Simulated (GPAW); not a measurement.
**Run report: H2SO2, property calculation**

System: H2SO2.
Method: PBE/real-space grid, RKS, scalar-relativistic datasets (GPAW 26.7.0).

The geometry comes from this level: GFN2-xTB.

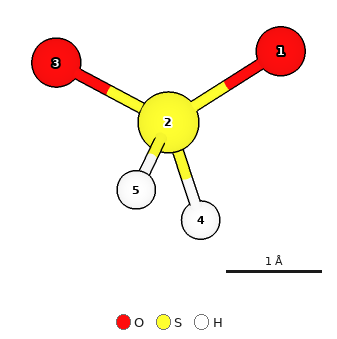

Figure 1. The structure as given in the input (ball-and-stick view, seen at a tilt; atoms are numbered from 1 in the order of the input). Bond lengths as drawn: H–S 1.40 Å and O–S 1.43 Å.

**Input file (calc.py)**
```python
import numpy as np
from ase import Atoms
from ase.units import Bohr, Debye
from gpaw import GPAW

positions_bohr = np.array(
              [[ -1.864007,   0.521224,   1.971835],
               [  0.025379,  -0.026721,   0.132829],
               [  2.398875,  -1.089011,   0.832916],
               [ -1.055639,  -1.591471,  -1.703267],
               [  0.495392,   2.185978,  -1.234312]])
atoms = Atoms("OSOHH", positions=positions_bohr * Bohr)
atoms.center(vacuum=4.5)

gpaw_calc = GPAW(mode="fd", h=0.18, xc="PBE", maxiter=100, symmetry="off", txt="-")
atoms.calc = gpaw_calc

energy = atoms.get_potential_energy()
print(f"Energy: {energy:.5f} eV")
forces = atoms.get_forces()
print("Forces (eV/Ang)")
for symbol, f in zip(atoms.symbols, forces):
    print(f'{symbol:2} {f[0]:9.4f} {f[1]:9.4f} {f[2]:9.4f}')
dipole = atoms.get_dipole_moment() / Debye
print(f"Dipole = {np.linalg.norm(dipole):.3f} D")
homo, lumo = gpaw_calc.get_homo_lumo()
print(f"HOMO                    {homo:.3f} eV")
print(f"LUMO                    {lumo:.3f} eV")
print(f"Gap = {lumo - homo:.3f} eV")
```

Run as:
```bash
OMP_NUM_THREADS=1 python calc.py
```

**The program's output**
```
__  _  _
 | _ |_)|_||  |
 |__||  | ||/\| - 26.7.0

units:  Angstrom and eV
cores:  1
OpenMP: False

Versions:
  Python: 3.12.14
  ASE:    3.29.0
  Numpy:  2.5.5
  Scipy:  1.18.1
  Libxc:  7.0.0

Input parameters:
  mode=FD(),
  h=0.18,
  maxiter=100,
  symmetry=Symmetry(point_group=False, time_reversal=False),
  xc=XC(name='PBE')

Diagonalizing LCAO Hamiltonian
Converting LCAO to fd mode
        .---------------------------.
       /|                           |
      / |                           |
     /  |                           |
    /   |                           |
   /    |                           |
  /     |                           |
 *      |                           |
 |      |                           |
 |      |       O                   |
 |      |         SH O              |
 |      |                           |
 |      |       H                   |
 |      .---------------------------.
 |     /                           /
 |    /                           /
 |   /                           /
 |  /                           /
 | /                           /
 |/                           /
 *---------------------------*

Atoms  # Å, Bohr magnetons
|   | symbol |        x |        y |        z |    initial magnetic moments |
|---|--------|----------|----------|----------|-----------------------------|
| 0 |      O | 4.500000 | 5.617990 | 6.444780 | ( 0.0000,  0.0000,  0.0000) |
| 1 |      S | 5.499820 | 5.328030 | 5.471620 | ( 0.0000,  0.0000,  0.0000) |
| 2 |      O | 6.755820 | 4.765890 | 5.842090 | ( 0.0000,  0.0000,  0.0000) |
| 3 |      H | 4.927770 | 4.500000 | 4.500000 | ( 0.0000,  0.0000,  0.0000) |
| 4 |      H | 5.748540 | 6.498940 | 4.748160 | ( 0.0000,  0.0000,  0.0000) |

Unit cell  # Å
| periodic |         x |         y |         z |   lengths |    angles |
|----------|-----------|-----------|-----------|-----------|-----------|
|       no | 11.255820 |  0.000000 |  0.000000 | 11.255820 | 90.000000 |
|       no |  0.000000 | 10.998940 |  0.000000 | 10.998940 | 90.000000 |
|       no |  0.000000 |  0.000000 | 10.944780 | 10.944780 | 90.000000 |

Number of symmetries: 1
Symmetry operations  # r_c * U_cc + t_c -> r_c
|   | kind |            matrix            |
|---|------|------------------------------|
| 0 |  E   |  1, 0, 0,  0, 1, 0,  0, 0, 1 |

BZ-sampling:
  Number of BZ points: 1
  Number of IBZ points: 1

  Monkhorst-Pack size: [1, 1, 1]
  Monkhorst-Pack shift: [0, 0, 0]

K-points  # in reciprocal-cell coordinates
|   |                                coordinates |     weight |
|---|--------------------------------------------|------------|
| 0 | (  0.00000000,   0.00000000,   0.00000000) | 1.00000000 |

Uniform wave function grid shape: (np.int64(63), np.int64(59), np.int64(59))
Spin-components: 1 (collinear spins)
Bands:           14
Projectors:      21
Spin-degeneracy: 2
Datatype:        float64

  Storage: CPU
  Wave functions: 24_561_936 bytes (24_561_936 per core)

Parallelization:
  kpt:    1
  domain: 1
  band:   1

Density:
  Valence electrons: 20.0
  Components: 1
  Grid points: [64 60 60]
  Charge: 0.0  # |e|

Potential:
  Grid points: [64 60 60]

species:
  O:
    name:    Oxygen
    Z:       8.0
    valence: 6
    core:    2
    charge:  0.0  # [|e|]
    file:    O.PBE.gz
    compensation charges:
      type: gauss
      rc: 0.21  # [Å]
      lmax: 2
    cutoffs:
      filter: 1.17  # [Å]
      core: 0.83  # [Å]
    projectors
    | kind |    occ | energy [eV] | rcut [Å] |
    |------|--------|-------------|----------|
    |   2s |  2.000 |     -23.961 |    0.688 |
    |   2p |  4.000 |      -9.029 |    0.598 |
    |    s |        |       3.251 |    0.688 |
    |    p |        |      18.182 |    0.598 |
    |    d |        |       0.000 |    0.619 |

    Using partial waves for O as LCAO basis

  S:
    name:    Sulfur
    Z:       16.0
    valence: 6
    core:    10
    charge:  0.0  # [|e|]
    file:    S.PBE.gz
    compensation charges:
      type: gauss
      rc: 0.24  # [Å]
      lmax: 2
    cutoffs:
      filter: 1.77  # [Å]
      core: 1.66  # [Å]
    projectors
    | kind |    occ | energy [eV] | rcut [Å] |
    |------|--------|-------------|----------|
    |   3s |  2.000 |     -17.254 |    0.974 |
    |   3p |  4.000 |      -7.008 |    0.979 |
    |    s |        |       9.957 |    0.974 |
    |    p |        |      20.203 |    0.979 |
    |    d |        |       0.000 |    0.900 |

    Using partial waves for S as LCAO basis

  H:
    name:    Hydrogen
    Z:       1.0
    valence: 1
    core:    0
    charge:  0.0  # [|e|]
    file:    H.PBE.gz
    compensation charges:
      type: gauss
      rc: 0.15  # [Å]
      lmax: 2
    cutoffs:
      filter: 0.85  # [Å]
      core: 0.53  # [Å]
    projectors
    | kind |    occ | energy [eV] | rcut [Å] |
    |------|--------|-------------|----------|
    |   1s |  1.000 |      -6.494 |    0.476 |
    |    s |        |      20.717 |    0.476 |
    |    p |        |       0.000 |    0.476 |

    Using partial waves for H as LCAO basis

Reference energy: -14964.304824  # eV

eigensolver:
  PPCG
  Converge bands: occupied
  niter=2

density mixing:
  MSR1-Mixer
  Pratt-step length: 0.05
  Maximum mixing coefficient: 0.75
  Old densities: 10
  SVD Regularization: 0.005
  Good broyden scale: 1.0
  Trust region scale: 1.0
  Backstep threshold: 4.0
  History deletion threshold: 6.0
  Fourier metric: weight=20.0, sigma=0.015

occupation numbers:
  # Zero width

FastPoissonSolver using
    Stencil: 6*3+1=19 point O(h^6) finite-difference Laplacian
    FFT axes: []
    FST axes: [np.int64(1), np.int64(2), np.int64(0)]

xc functional:
  name: PBE with 2 nearest neighbor stencil
interpolation: tri-quintic # 5. degree polynomial

Initialization done in: 5.968 s

convergence criteria:
- Maximum [total energy] change in last 3 cyles: 0.0005 eV / valence electron
- Maximum integral of absolute [dens]ity change: 0.0001 electrons / valence electron
- Maximum integral of absolute [eigenst]ate change: 4e-08 eV^2 / valence electron
maximum number of iterations: 100

SCF iterations
|iter     |     time |      energy | eigst |  dens |
|---------|----------|-------------|-------|-------|
|iter:   1| 00:00:08 |  -26.943861 | +1.36 |       |
|iter:   2| 00:00:13 |  -26.196429 | +0.24 | -0.70 |
|iter:   3| 00:00:16 |  -23.885084 | +0.72 | -0.76 |
|iter:   4| 00:00:21 |  -23.889349 | -0.19 | -1.28 |
|iter:   5| 00:00:24 |  -23.883938c| -0.93 | -1.55 |
|iter:   6| 00:00:28 |  -23.884392c| -1.69 | -2.39 |
|iter:   7| 00:00:32 |  -23.884826c| -2.37 | -2.73 |
|iter:   8| 00:00:36 |  -23.884897c| -3.10 | -3.17 |
|iter:   9| 00:00:40 |  -23.884906c| -3.76 | -3.67 |
|iter:  10| 00:00:44 |  -23.884909c| -4.46 | -3.99 |
|iter:  11| 00:00:48 |  -23.884910c| -5.09 | -4.29c|
|iter:  12| 00:00:52 |  -23.884910c| -5.72 | -4.87c|
|iter:  13| 00:00:57 |  -23.884910c| -6.32 | -5.21c|
|iter:  14| 00:01:01 |  -23.884910c| -6.96 | -5.69c|
|iter:  15| 00:01:05 |  -23.884910c| -7.53c| -5.89c|

Converged in 15 steps
SCF loop duration: 59.098 s (3.940 s/step)
Energy contributions relative to reference atoms: (reference = -14964.304824)

Energy contributions:
  Kinetic:          26.317901
  Coulomb:         -24.800018
  Zero:              0.867816
  External:          0.000000
  Xc:              -26.270610
  Entropy:           0.000000
  Spinorbit:         0.000000
  ----------------------------
  Free energy:     -23.884910
  Extrapolated:    -23.884910

dipole moment: (-0.117500, 0.124754, -0.616914)  # |e|*Ang

Fermi level: -4.726
Eigenvalues  # (at kpt = [0.000, 0.000, 0.000])
| band index |      eig [eV] | occ [0-2] |
|------------|---------------|-----------|
|          0 |       -28.667 |     2.000 |
|        ... |               |           |
|          2 |       -17.597 |     2.000 |
|          3 |       -13.985 |     2.000 |
|          4 |       -12.524 |     2.000 |
|          5 |       -11.527 |     2.000 |
|          6 |        -8.938 |     2.000 |
|          7 |        -8.636 |     2.000 |
|          8 |        -8.254 |     2.000 |
|          9 |        -7.871 |     2.000 |
|         10 |        -1.581 |     0.000 |
|         11 |        -0.987 |     0.000 |
|         12 |        -0.297 |     0.000 |
|         13 |        -0.284 |     0.000 |

Gap: 6.290 eV
Transition (v -> c):
  (s=0, k=0, n=9, [0.00, 0.00, 0.00]) -> (s=0, k=0, n=10, [0.00, 0.00, 0.00])
No difference between direct/indirect transitions
vacuum-level: 0.000  # V
Energy: -23.88491 eV

Forces  # eV/Ang
|        x |        y |        z |
|----------|----------|----------|
| -1.18375 |  0.38442 |  0.89747 |  # O    0
| -0.21645 |  0.19209 | -1.24627 |  # S    1
|  1.42013 | -0.59768 |  0.20983 |  # O    2
|  0.17174 |  0.38296 |  0.11826 |  # H    3
| -0.14019 | -0.40236 |  0.02138 |  # H    4

Force computation time: 0.161  # s
Forces (eV/Ang)
O    -1.1838    0.3844    0.8975
S    -0.2165    0.1921   -1.2463
O     1.4201   -0.5977    0.2098
H     0.1717    0.3830    0.1183
H    -0.1402   -0.4024    0.0214
Dipole = 3.075 D
HOMO                    -7.871 eV
LUMO                    -1.581 eV
Gap = 6.290 eV
```

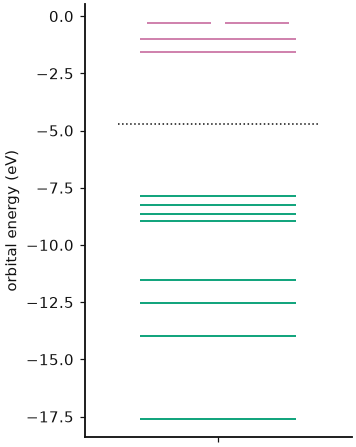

Figure 2. Orbital energies near the frontier; the dotted line parts filled from empty levels, and levels within 0.02 eV of each other stand side by side. Highest filled −7.87 eV, lowest empty −1.58 eV, 6.29 eV apart.

**Key numbers**

```csv
quantity,value
outcome,converged
energy relative to the program's reference atoms,−23.8849 eV
largest force,1.555 eV/Å
HOMO,−7.87 eV
LUMO,−1.58 eV
dipole moment,3.08 D
hardware,"1 thread of Intel Xeon @ 2.50GHz (Skylake/Cascade Lake), 189 GiB of memory available, shared host"
wall time,67 s
peak memory,0.58 GiB
```
